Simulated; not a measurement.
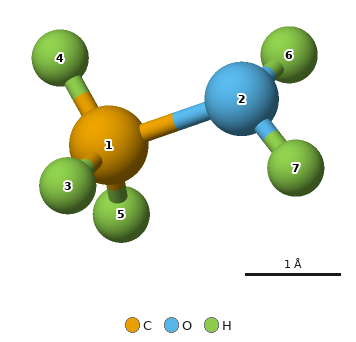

Figure 1. The starting structure (ball-and-stick view, seen at a tilt; atoms are numbered from 1 in the order of the input). Bond lengths as drawn: C–H 1.09 to 1.10 Å, C–O 1.55 Å and H–O 0.99 Å.

# Run report: CH5O (charge +1), molecular dynamics (part 1 of 2)

The run: molecular dynamics of CH5O, charge +1, SMILES C[OH2+]. Method and program: RKS BLYP/6-31G*.

It belongs to a series of runs on one base structure; here: dynamics from the start. Figures and captions count atoms from 1; the log counts them from 0 in places.

## The input
```yaml
crystal:
  periodic: [false, false, false]
  atoms:
    - { symbol: C, position_ang: [-0.322051, -0.46068, -0.3463] }
    - { symbol: O, position_ang: [0.307648, 0.513789, 0.677011] }
    - { symbol: H, position_ang: [-0.014629, -1.449502, 0.009367] }
    - { symbol: H, position_ang: [-1.399062, -0.297805, -0.235423] }
    - { symbol: H, position_ang: [0.063043, -0.209319, -1.341592] }
    - { symbol: H, position_ang: [0.06832, 1.462927, 0.509661] }
    - { symbol: H, position_ang: [1.296721, 0.4406, 0.727286] }
total_charge: 1
basis:
  gaussian: { orbitals: "6-31G*" }
hamiltonian:
  xc: blyp
md:
  timestep: 0.5
  n_steps: 100
  ensemble: nve
  temperature: 100.0
  initial_velocities: maxwell_boltzmann
  seed: 672048
```

Run as:
```bash
dft run input.yaml --threads 1 --pin off --max-ram 2048MiB --backend cpu --events-out ev --progress --plain --runs-dir out
```

## The program's output
```
Engine: dft, aarch64-unknown-linux-gnu
Functional definition: BLYP
  parameter beta = 0.0042
  parameter a = 0.04918
  parameter b = 0.132
  parameter c = 0.2533
  parameter d = 0.349
  exchange = b88_x(beta = beta)
  correlation = lyp_c(a = a, b = b, c = c, d = d)
534 factors; their error is unknown
mean field evaluation 1: about -3142.3195 eV, gradient 8.5e1 eV
mean field evaluation 2: about -3119.2186 eV, gradient 1.4e2 eV
mean field evaluation 4: about -3155.5554 eV, gradient 8.8e0 eV
mean field evaluation 8: about -3155.6903 eV, gradient 2.0e-2 eV
mean field -3155.69028311 eV, -115.9694789007 hartree, gradient 6.7e-5 eV, S^2 0.000000; 0 other end points of the search recorded, 0 dependent functions left out
the calculation of the forces begins
reference -3155.69046213 eV, -115.9694854795 hartree; 9, 9 occupied and 31, 31 virtual orbitals, 534 factors
md step     0: t =     0.00 fs  T =   100.0 K  F+E_penalty+E_count = -3155.69028311 eV  E_kin = 0.064630 eV  conserved = -3155.62565311 eV  (21 SCF iters)
these checks for a lower state are left out or cut short: starts, cluster_reference, orbital_swaps, neighbouring_geometries, increment
534 factors; their error is unknown
mean field evaluation 16: about -3155.6887 eV, gradient 1.8e-1 eV
mean field -3155.68873116 eV, -115.9694218675 hartree, gradient 2.1e-5 eV, S^2 0.000000; 0 other end points of the search recorded, 0 dependent functions left out
the calculation of the forces begins
reference -3155.68891043 eV, -115.9694284556 hartree; 9, 9 occupied and 31, 31 virtual orbitals, 534 factors
md step     1: t =     0.50 fs  T =    97.6 K  F+E_penalty+E_count = -3155.68873116 eV  E_kin = 0.063105 eV  conserved = -3155.62562590 eV  (26 SCF iters)
[... from here on the SCF iterations and repeated set-up lines of each step are left out, up to the last step ...]
md step     2: t =     1.00 fs  T =    91.3 K  F+E_penalty+E_count = -3155.68455063 eV  E_kin = 0.058991 eV  conserved = -3155.62555986 eV  (26 SCF iters)
md step     3: t =     1.50 fs  T =    82.4 K  F+E_penalty+E_count = -3155.67876441 eV  E_kin = 0.053286 eV  conserved = -3155.62547798 eV  (26 SCF iters)
md step     4: t =     2.00 fs  T =    73.1 K  F+E_penalty+E_count = -3155.67264727 eV  E_kin = 0.047240 eV  conserved = -3155.62540712 eV  (26 SCF iters)
md step     5: t =     2.50 fs  T =    64.9 K  F+E_penalty+E_count = -3155.66730653 eV  E_kin = 0.041938 eV  conserved = -3155.62536827 eV  (26 SCF iters)
md step     6: t =     3.00 fs  T =    58.8 K  F+E_penalty+E_count = -3155.66335310 eV  E_kin = 0.037984 eV  conserved = -3155.62536937 eV  (26 SCF iters)
md step     7: t =     3.50 fs  T =    54.7 K  F+E_penalty+E_count = -3155.66077545 eV  E_kin = 0.035372 eV  conserved = -3155.62540324 eV  (26 SCF iters)
md step     8: t =     4.00 fs  T =    52.0 K  F+E_penalty+E_count = -3155.65905041 eV  E_kin = 0.033599 eV  conserved = -3155.62545111 eV  (27 SCF iters)
md step     9: t =     4.50 fs  T =    49.4 K  F+E_penalty+E_count = -3155.65743728 eV  E_kin = 0.031948 eV  conserved = -3155.62548975 eV  (27 SCF iters)
md step    10: t =     5.00 fs  T =    46.2 K  F+E_penalty+E_count = -3155.65533983 eV  E_kin = 0.029839 eV  conserved = -3155.62550047 eV  (27 SCF iters)
md step    11: t =     5.50 fs  T =    42.0 K  F+E_penalty+E_count = -3155.65259707 eV  E_kin = 0.027121 eV  conserved = -3155.62547644 eV  (27 SCF iters)
md step    12: t =     6.00 fs  T =    37.4 K  F+E_penalty+E_count = -3155.64958848 eV  E_kin = 0.024163 eV  conserved = -3155.62542575 eV  (27 SCF iters)
md step    13: t =     6.50 fs  T =    33.6 K  F+E_penalty+E_count = -3155.64710560 eV  E_kin = 0.021737 eV  conserved = -3155.62536900 eV  (26 SCF iters)
md step    14: t =     7.00 fs  T =    32.0 K  F+E_penalty+E_count = -3155.64603113 eV  E_kin = 0.020700 eV  conserved = -3155.62533102 eV  (27 SCF iters)
md step    15: t =     7.50 fs  T =    33.5 K  F+E_penalty+E_count = -3155.64695341 eV  E_kin = 0.021623 eV  conserved = -3155.62533015 eV  (26 SCF iters)
md step    16: t =     8.00 fs  T =    37.9 K  F+E_penalty+E_count = -3155.64988240 eV  E_kin = 0.024512 eV  conserved = -3155.62536992 eV  (22 SCF iters)
md step    17: t =     8.50 fs  T =    44.5 K  F+E_penalty+E_count = -3155.65419519 eV  E_kin = 0.028758 eV  conserved = -3155.62543743 eV  (27 SCF iters)
md step    18: t =     9.00 fs  T =    51.6 K  F+E_penalty+E_count = -3155.65883535 eV  E_kin = 0.033326 eV  conserved = -3155.62550918 eV  (27 SCF iters)
md step    19: t =     9.50 fs  T =    57.4 K  F+E_penalty+E_count = -3155.66267664 eV  E_kin = 0.037115 eV  conserved = -3155.62556123 eV  (27 SCF iters)
md step    20: t =    10.00 fs  T =    60.8 K  F+E_penalty+E_count = -3155.66489711 eV  E_kin = 0.039319 eV  conserved = -3155.62557814 eV  (27 SCF iters)
md step    21: t =    10.50 fs  T =    61.4 K  F+E_penalty+E_count = -3155.66522206 eV  E_kin = 0.039664 eV  conserved = -3155.62555778 eV  (27 SCF iters)
md step    22: t =    11.00 fs  T =    59.5 K  F+E_penalty+E_count = -3155.66396017 eV  E_kin = 0.038449 eV  conserved = -3155.62551077 eV  (27 SCF iters)
md step    23: t =    11.50 fs  T =    56.3 K  F+E_penalty+E_count = -3155.66183962 eV  E_kin = 0.036384 eV  conserved = -3155.62545564 eV  (27 SCF iters)
md step    24: t =    12.00 fs  T =    53.1 K  F+E_penalty+E_count = -3155.65971864 eV  E_kin = 0.034307 eV  conserved = -3155.62541199 eV  (27 SCF iters)
md step    25: t =    12.50 fs  T =    50.9 K  F+E_penalty+E_count = -3155.65827893 eV  E_kin = 0.032885 eV  conserved = -3155.62539367 eV  (27 SCF iters)
md step    26: t =    13.00 fs  T =    50.1 K  F+E_penalty+E_count = -3155.65780938 eV  E_kin = 0.032405 eV  conserved = -3155.62540416 eV  (27 SCF iters)
md step    27: t =    13.50 fs  T =    50.6 K  F+E_penalty+E_count = -3155.65815265 eV  E_kin = 0.032717 eV  conserved = -3155.62543546 eV  (27 SCF iters)
md step    28: t =    14.00 fs  T =    51.6 K  F+E_penalty+E_count = -3155.65882929 eV  E_kin = 0.033358 eV  conserved = -3155.62547164 eV  (27 SCF iters)
md step    29: t =    14.50 fs  T =    52.3 K  F+E_penalty+E_count = -3155.65928628 eV  E_kin = 0.033791 eV  conserved = -3155.62549520 eV  (26 SCF iters)
md step    30: t =    15.00 fs  T =    52.1 K  F+E_penalty+E_count = -3155.65916622 eV  E_kin = 0.033671 eV  conserved = -3155.62549504 eV  (27 SCF iters)
md step    31: t =    15.50 fs  T =    51.1 K  F+E_penalty+E_count = -3155.65847752 eV  E_kin = 0.033006 eV  conserved = -3155.62547156 eV  (27 SCF iters)
md step    32: t =    16.00 fs  T =    49.7 K  F+E_penalty+E_count = -3155.65758665 eV  E_kin = 0.032150 eV  conserved = -3155.62543666 eV  (27 SCF iters)
md step    33: t =    16.50 fs  T =    48.9 K  F+E_penalty+E_count = -3155.65703614 eV  E_kin = 0.031629 eV  conserved = -3155.62540733 eV  (22 SCF iters)
md step    34: t =    17.00 fs  T =    49.3 K  F+E_penalty+E_count = -3155.65728310 eV  E_kin = 0.031886 eV  conserved = -3155.62539721 eV  (27 SCF iters)
md step    35: t =    17.50 fs  T =    51.2 K  F+E_penalty+E_count = -3155.65849055 eV  E_kin = 0.033081 eV  conserved = -3155.62540990 eV  (27 SCF iters)
md step    36: t =    18.00 fs  T =    54.2 K  F+E_penalty+E_count = -3155.66046910 eV  E_kin = 0.035030 eV  conserved = -3155.62543886 eV  (27 SCF iters)
md step    37: t =    18.50 fs  T =    57.7 K  F+E_penalty+E_count = -3155.66277474 eV  E_kin = 0.037302 eV  conserved = -3155.62547231 eV  (27 SCF iters)
md step    38: t =    19.00 fs  T =    60.9 K  F+E_penalty+E_count = -3155.66488994 eV  E_kin = 0.039391 eV  conserved = -3155.62549944 eV  (26 SCF iters)
md step    39: t =    19.50 fs  T =    63.2 K  F+E_penalty+E_count = -3155.66639231 eV  E_kin = 0.040878 eV  conserved = -3155.62551432 eV  (27 SCF iters)
md step    40: t =    20.00 fs  T =    64.3 K  F+E_penalty+E_count = -3155.66704746 eV  E_kin = 0.041531 eV  conserved = -3155.62551691 eV  (27 SCF iters)
md step    41: t =    20.50 fs  T =    63.9 K  F+E_penalty+E_count = -3155.66681437 eV  E_kin = 0.041304 eV  conserved = -3155.62551062 eV  (27 SCF iters)
md step    42: t =    21.00 fs  T =    62.3 K  F+E_penalty+E_count = -3155.66579308 eV  E_kin = 0.040293 eV  conserved = -3155.62549987 eV  (27 SCF iters)
md step    43: t =    21.50 fs  T =    59.8 K  F+E_penalty+E_count = -3155.66415458 eV  E_kin = 0.038666 eV  conserved = -3155.62548816 eV  (27 SCF iters)
md step    44: t =    22.00 fs  T =    56.6 K  F+E_penalty+E_count = -3155.66208274 eV  E_kin = 0.036605 eV  conserved = -3155.62547787 eV  (27 SCF iters)
md step    45: t =    22.50 fs  T =    53.0 K  F+E_penalty+E_count = -3155.65973770 eV  E_kin = 0.034268 eV  conserved = -3155.62546988 eV  (27 SCF iters)
md step    46: t =    23.00 fs  T =    49.2 K  F+E_penalty+E_count = -3155.65724137 eV  E_kin = 0.031777 eV  conserved = -3155.62546422 eV  (27 SCF iters)
md step    47: t =    23.50 fs  T =    45.2 K  F+E_penalty+E_count = -3155.65468008 eV  E_kin = 0.029220 eV  conserved = -3155.62545978 eV  (27 SCF iters)
md step    48: t =    24.00 fs  T =    41.3 K  F+E_penalty+E_count = -3155.65212484 eV  E_kin = 0.026670 eV  conserved = -3155.62545455 eV  (27 SCF iters)
md step    49: t =    24.50 fs  T =    37.5 K  F+E_penalty+E_count = -3155.64966269 eV  E_kin = 0.024216 eV  conserved = -3155.62544691 eV  (27 SCF iters)
md step    50: t =    25.00 fs  T =    34.0 K  F+E_penalty+E_count = -3155.64741925 eV  E_kin = 0.021982 eV  conserved = -3155.62543741 eV  (22 SCF iters)
md step    51: t =    25.50 fs  T =    31.1 K  F+E_penalty+E_count = -3155.64554701 eV  E_kin = 0.020118 eV  conserved = -3155.62542939 eV  (27 SCF iters)
md step    52: t =    26.00 fs  T =    29.0 K  F+E_penalty+E_count = -3155.64417210 eV  E_kin = 0.018745 eV  conserved = -3155.62542722 eV  (27 SCF iters)
md step    53: t =    26.50 fs  T =    27.7 K  F+E_penalty+E_count = -3155.64332806 eV  E_kin = 0.017895 eV  conserved = -3155.62543278 eV  (27 SCF iters)
md step    54: t =    27.00 fs  T =    27.1 K  F+E_penalty+E_count = -3155.64292872 eV  E_kin = 0.017486 eV  conserved = -3155.62544317 eV  (26 SCF iters)
md step    55: t =    27.50 fs  T =    26.9 K  F+E_penalty+E_count = -3155.64281371 eV  E_kin = 0.017362 eV  conserved = -3155.62545180 eV  (27 SCF iters)
md step    56: t =    28.00 fs  T =    26.9 K  F+E_penalty+E_count = -3155.64284837 eV  E_kin = 0.017396 eV  conserved = -3155.62545271 eV  (27 SCF iters)
md step    57: t =    28.50 fs  T =    27.2 K  F+E_penalty+E_count = -3155.64301479 eV  E_kin = 0.017570 eV  conserved = -3155.62544459 eV  (27 SCF iters)
md step    58: t =    29.00 fs  T =    27.9 K  F+E_penalty+E_count = -3155.64343240 eV  E_kin = 0.018000 eV  conserved = -3155.62543197 eV  (27 SCF iters)
md step    59: t =    29.50 fs  T =    29.2 K  F+E_penalty+E_count = -3155.64428979 eV  E_kin = 0.018867 eV  conserved = -3155.62542272 eV  (27 SCF iters)
md step    60: t =    30.00 fs  T =    31.4 K  F+E_penalty+E_count = -3155.64572382 eV  E_kin = 0.020300 eV  conserved = -3155.62542399 eV  (27 SCF iters)
md step    61: t =    30.50 fs  T =    34.5 K  F+E_penalty+E_count = -3155.64771009 eV  E_kin = 0.022272 eV  conserved = -3155.62543831 eV  (27 SCF iters)
md step    62: t =    31.00 fs  T =    38.0 K  F+E_penalty+E_count = -3155.65002288 eV  E_kin = 0.024561 eV  conserved = -3155.62546229 eV  (27 SCF iters)
md step    63: t =    31.50 fs  T =    41.5 K  F+E_penalty+E_count = -3155.65228689 eV  E_kin = 0.026799 eV  conserved = -3155.62548798 eV  (27 SCF iters)
md step    64: t =    32.00 fs  T =    44.2 K  F+E_penalty+E_count = -3155.65410119 eV  E_kin = 0.028595 eV  conserved = -3155.62550582 eV  (27 SCF iters)
md step    65: t =    32.50 fs  T =    45.9 K  F+E_penalty+E_count = -3155.65518682 eV  E_kin = 0.029678 eV  conserved = -3155.62550872 eV  (27 SCF iters)
md step    66: t =    33.00 fs  T =    46.4 K  F+E_penalty+E_count = -3155.65549946 eV  E_kin = 0.030005 eV  conserved = -3155.62549450 eV  (27 SCF iters)
md step    67: t =    33.50 fs  T =    46.1 K  F+E_penalty+E_count = -3155.65526421 eV  E_kin = 0.029797 eV  conserved = -3155.62546697 eV  (22 SCF iters)
md step    68: t =    34.00 fs  T =    45.6 K  F+E_penalty+E_count = -3155.65491466 eV  E_kin = 0.029479 eV  conserved = -3155.62543541 eV  (27 SCF iters)
md step    69: t =    34.50 fs  T =    45.7 K  F+E_penalty+E_count = -3155.65494616 eV  E_kin = 0.029534 eV  conserved = -3155.62541205 eV  (27 SCF iters)
md step    70: t =    35.00 fs  T =    46.9 K  F+E_penalty+E_count = -3155.65572271 eV  E_kin = 0.030315 eV  conserved = -3155.62540805 eV  (27 SCF iters)
md step    71: t =    35.50 fs  T =    49.3 K  F+E_penalty+E_count = -3155.65730321 eV  E_kin = 0.031875 eV  conserved = -3155.62542841 eV  (27 SCF iters)
md step    72: t =    36.00 fs  T =    52.5 K  F+E_penalty+E_count = -3155.65936661 eV  E_kin = 0.033899 eV  conserved = -3155.62546787 eV  (27 SCF iters)
md step    73: t =    36.50 fs  T =    55.4 K  F+E_penalty+E_count = -3155.66129462 eV  E_kin = 0.035783 eV  conserved = -3155.62551160 eV  (27 SCF iters)
md step    74: t =    37.00 fs  T =    57.0 K  F+E_penalty+E_count = -3155.66240312 eV  E_kin = 0.036862 eV  conserved = -3155.62554078 eV  (27 SCF iters)
md step    75: t =    37.50 fs  T =    56.8 K  F+E_penalty+E_count = -3155.66223209 eV  E_kin = 0.036690 eV  conserved = -3155.62554171 eV  (27 SCF iters)
md step    76: t =    38.00 fs  T =    54.5 K  F+E_penalty+E_count = -3155.66075706 eV  E_kin = 0.035244 eV  conserved = -3155.62551278 eV  (27 SCF iters)
md step    77: t =    38.50 fs  T =    51.0 K  F+E_penalty+E_count = -3155.65841525 eV  E_kin = 0.032950 eV  conserved = -3155.62546550 eV  (27 SCF iters)
md step    78: t =    39.00 fs  T =    47.2 K  F+E_penalty+E_count = -3155.65593015 eV  E_kin = 0.030511 eV  conserved = -3155.62541910 eV  (27 SCF iters)
md step    79: t =    39.50 fs  T =    44.3 K  F+E_penalty+E_count = -3155.65401596 eV  E_kin = 0.028624 eV  conserved = -3155.62539191 eV  (27 SCF iters)
md step    80: t =    40.00 fs  T =    42.9 K  F+E_penalty+E_count = -3155.65309361 eV  E_kin = 0.027700 eV  conserved = -3155.62539377 eV  (27 SCF iters)
md step    81: t =    40.50 fs  T =    42.9 K  F+E_penalty+E_count = -3155.65313570 eV  E_kin = 0.027713 eV  conserved = -3155.62542280 eV  (27 SCF iters)
md step    82: t =    41.00 fs  T =    43.7 K  F+E_penalty+E_count = -3155.65369291 eV  E_kin = 0.028226 eV  conserved = -3155.62546688 eV  (27 SCF iters)
md step    83: t =    41.50 fs  T =    44.2 K  F+E_penalty+E_count = -3155.65408093 eV  E_kin = 0.028572 eV  conserved = -3155.62550878 eV  (27 SCF iters)
md step    84: t =    42.00 fs  T =    43.5 K  F+E_penalty+E_count = -3155.65365161 eV  E_kin = 0.028120 eV  conserved = -3155.62553179 eV  (22 SCF iters)
md step    85: t =    42.50 fs  T =    41.0 K  F+E_penalty+E_count = -3155.65205470 eV  E_kin = 0.026529 eV  conserved = -3155.62552542 eV  (27 SCF iters)
md step    86: t =    43.00 fs  T =    37.0 K  F+E_penalty+E_count = -3155.64940207 eV  E_kin = 0.023913 eV  conserved = -3155.62548896 eV  (27 SCF iters)
md step    87: t =    43.50 fs  T =    32.2 K  F+E_penalty+E_count = -3155.64627486 eV  E_kin = 0.020842 eV  conserved = -3155.62543307 eV  (27 SCF iters)
md step    88: t =    44.00 fs  T =    28.1 K  F+E_penalty+E_count = -3155.64355388 eV  E_kin = 0.018177 eV  conserved = -3155.62537716 eV  (27 SCF iters)
md step    89: t =    44.50 fs  T =    25.9 K  F+E_penalty+E_count = -3155.64211275 eV  E_kin = 0.016769 eV  conserved = -3155.62534345 eV  (27 SCF iters)
md step    90: t =    45.00 fs  T =    26.5 K  F+E_penalty+E_count = -3155.64247455 eV  E_kin = 0.017127 eV  conserved = -3155.62534745 eV  (20 SCF iters)
md step    91: t =    45.50 fs  T =    29.7 K  F+E_penalty+E_count = -3155.64457405 eV  E_kin = 0.019184 eV  conserved = -3155.62539011 eV  (20 SCF iters)
```

Run time: the BLYP/6-31G* dynamics run behind this (7 atoms in its input) took 67 s of wall time on one thread of Arm Neoverse V2, with a peak memory of 0.078 GiB. The host was shared, and the program was a development build.
